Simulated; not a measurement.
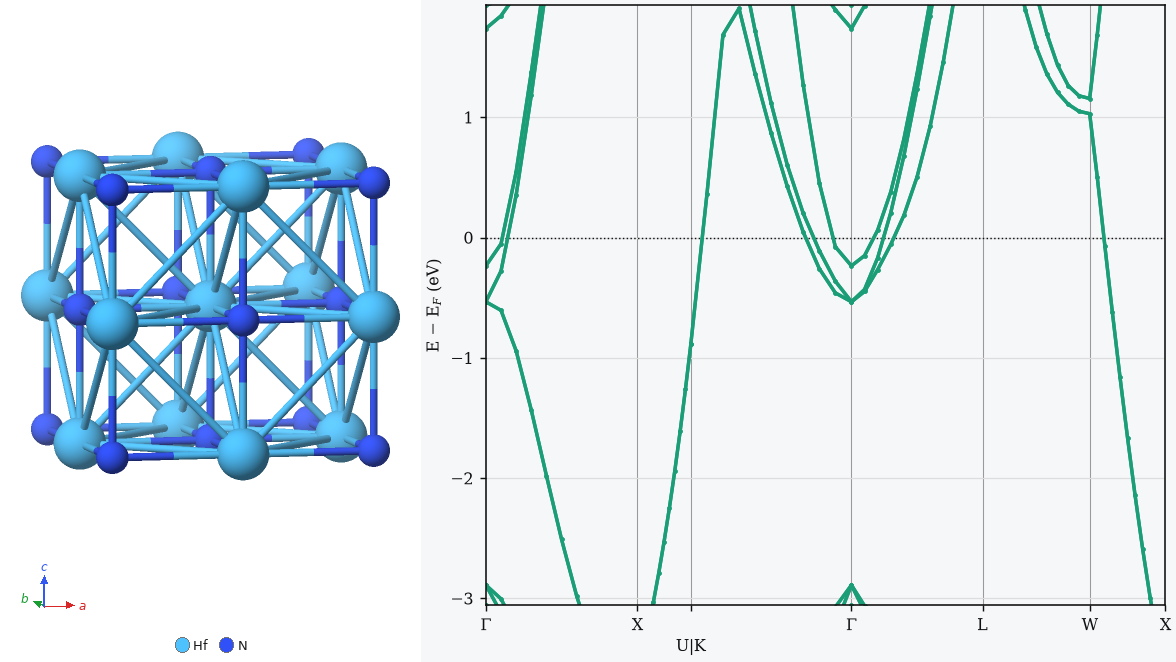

Band structure, beside the structure. Energies are counted from the Fermi level.

The input:

```
crystal:
  lattice:
    - [0.0, 2.2590026142, 2.2590026142]
    - [2.2590026142, 0.0, 2.2590026142]
    - [2.2590026142, 2.2590026142, 0.0]
  atoms:
    - { symbol: Hf, position: [0.5, 0.5, 0.5] }
    - { symbol: "N", position: [0.0, 0.0, 0.0] }
basis:
  ecutwfc: 420
  ecutrho_ratio: 4
kpoints:
  mp_grid: { grid: [10, 10, 10] }
  band_path:
    path:
      - [[0.0, 0.0, 0.0], [0.5, 0.0, 0.5], [0.625, 0.25, 0.625]]
      - [[0.375, 0.375, 0.75], [0.0, 0.0, 0.0], [0.5, 0.5, 0.5], [0.5, 0.25, 0.75], [0.5, 0.0, 0.5]]
    npoints: 10
hamiltonian:
  xc: pbesol
scf:
  occupations: { method: gaussian, width: 0.05 }
output:
  forces: true
  stress: true
  eigenvalues: true
  populations: true
  eigenstates:
    nscf_kmesh: { grid: [20, 20, 20] }
    de_dk: true
    e_range: [-2.5, 2.5]
  write_density: true
  write_potential: true
  elf: true
  volumetric_format: npy
magnetization:
  noncollinear: true
  spin_orbit: true
```

Command:
```bash
dft run input.yaml --threads 4 --pin off --max-ram 9216MiB --backend cpu --events-out ev --progress --plain --runs-dir out
```

Is there a gap at the Fermi level?

Answer. A metal: 6 spinor bands cross the Fermi level along this path (the two partners of a degenerate pair count as two).

On which lines of the path do bands cross the Fermi level?

Answer. Bands cross the Fermi level on Γ–X, K–Γ, Γ–L and W–X, and not on X–U and L–W.

The PBEsol single point with spin-orbit coupling behind this (2 atoms in its input) took 26 s of wall time on 4 threads of Intel Xeon at 2.5 GHz (Skylake/Cascade Lake), with a peak memory of 0.61 GiB. The host was shared, so the time is rough. The program was a development build.
